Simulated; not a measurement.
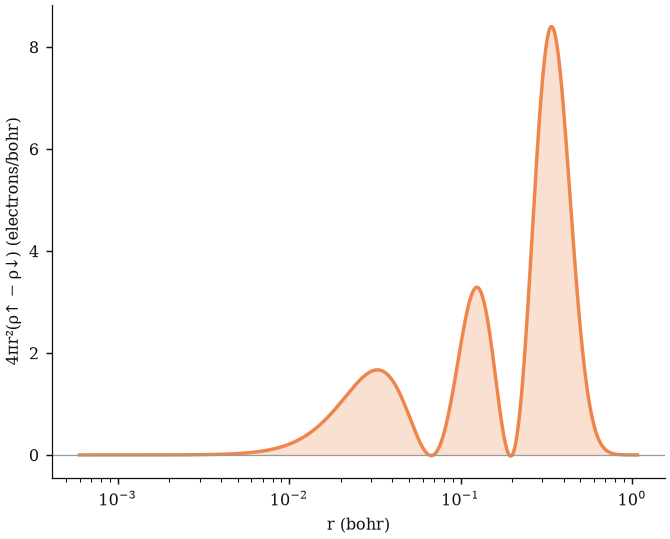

The polonium ion Po⁵⁰⁺ in the configuration [Ar] 3d10 4s2 4p4 (high spin). Theory: scalar-relativistic Kohn-Sham, PBE, spin-polarised, spherical densities, finite nucleus (computed with the in-house radial solver).

```
Z 84
configuration [Ar] 3d10 4s2 4p4
relativity scalar-relativistic
functional pbe,pbe
spin polarised
nucleus finite rms 5.5628 fm
c 137.035999084
```

The plot shows the radial spin density.

**What does the plot show?**

The curve integrates to 2 unpaired electrons, held by 4p (+2). Its largest value, 8.40 electrons/bohr, lies near r = 0.34 bohr. Regions of the opposite sign are negligible.

The run behind this took 0.24 s of wall time on one thread (processor not recorded).
